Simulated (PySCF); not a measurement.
C4H6 (SMILES C=C=CC)

```yaml
atoms:
  - { symbol: C, position_ang: [2.0910, 0.2853, -0.1384] }
  - { symbol: C, position_ang: [0.8639, -0.1688, -0.1661] }
  - { symbol: C, position_ang: [-0.3663, -0.6197, -0.1918] }
  - { symbol: C, position_ang: [-1.5806, 0.1512, 0.2333] }
  - { symbol: H, position_ang: [2.7251, 0.1589, 0.7462] }
  - { symbol: H, position_ang: [2.5255, 0.8063, -0.9988] }
  - { symbol: H, position_ang: [-0.5236, -1.6450, -0.5539] }
  - { symbol: H, position_ang: [-2.2971, 0.2443, -0.5992] }
  - { symbol: H, position_ang: [-2.1061, -0.3657, 1.0531] }
  - { symbol: H, position_ang: [-1.3160, 1.1610, 0.5756] }
```

Geometry: PBE0-D3(BJ)/def2-SVP.

Method: DFT single point, gas phase, functional wB97X in PySCF.

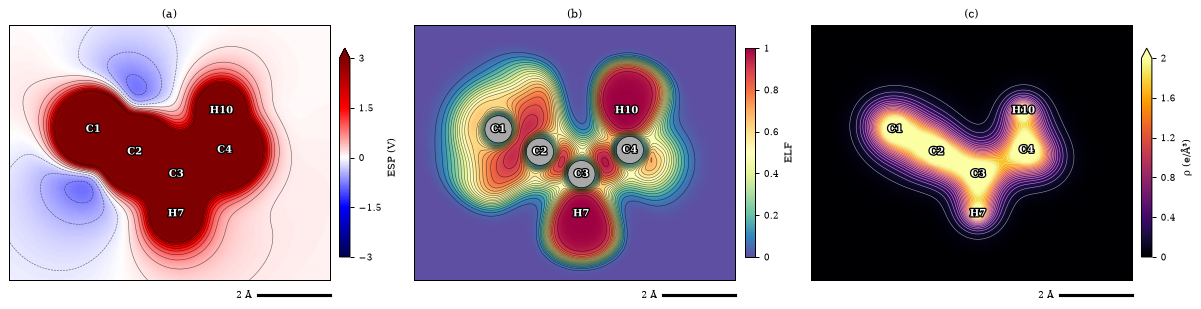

Figure 1. (a) molecular electrostatic potential; (b) electron localisation function; (c) total electron density on the plane of atoms C2, C3 and H7. Grey discs cover the atomic cores in the ELF map.

What do the fields say about this system?

Answer.
- The plane passes through C and H nuclei.
- C–C (1.31 Å): ρ at the midpoint is about 2.4 e/Å³; the ELF peaks at about 0.90 between the atoms (a multiple bond).
- C–H (1.10 Å): ρ is about 2 e/Å³ halfway; the ELF climbs to about 1 towards the hydrogen, as it does in any bond to H; a covalent bond by its length.
- C–C (1.50 Å): ρ at the midpoint is about 1.7 e/Å³; the ELF peaks at about 0.95 between the atoms: a shared electron pair.
- In this plane, outside the dense part of the molecule, the potential is most negative (−0.8 V) near C1.

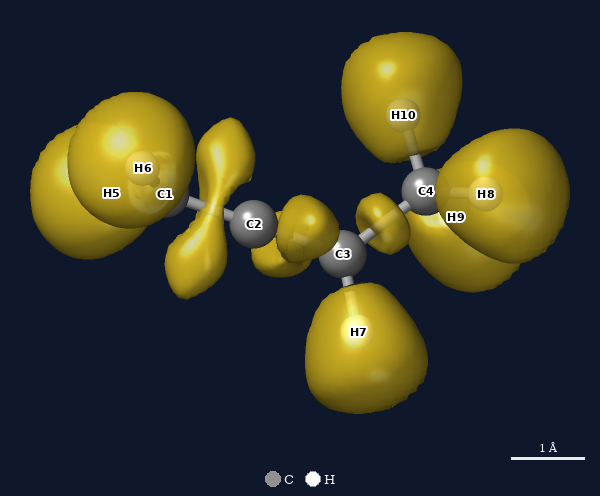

Figure 2. Isosurface of the electron localisation function at 0.8 (yellow), seen at a tilt. Only the valence region is drawn (cores and ρ < 0.01 e/Å³ removed).

Where are the electrons localised?

Answer. The ELF exceeds this value in three regions between bonded C–C atoms (shared pairs) and six regions around hydrogen nuclei.

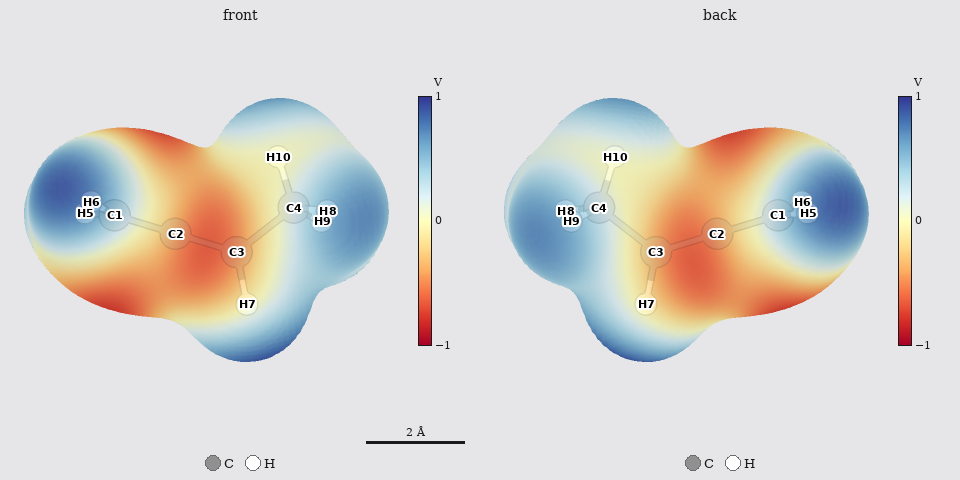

Figure 3. The electrostatic potential painted on the density surface at 0.002 e/bohr³, seen from the front and from behind; the colour scale runs from red (negative) to blue (positive).

Where is the surface potential most negative and most positive?

Answer. The most negative region (about −0.7 V) lies over the π face of C1 and C2, the most positive (about +0.9 V) over H5, H6 and H7.

How polar is the molecule by this calculation?

Answer. Its dipole moment is 0.44 D.

The PySCF run behind this (10 atoms in its input) took 4.7 s of wall time on one thread of Intel Xeon 6975P-C, with a peak memory of 0.6 GiB. The host was shared with other jobs, which can slow a run.
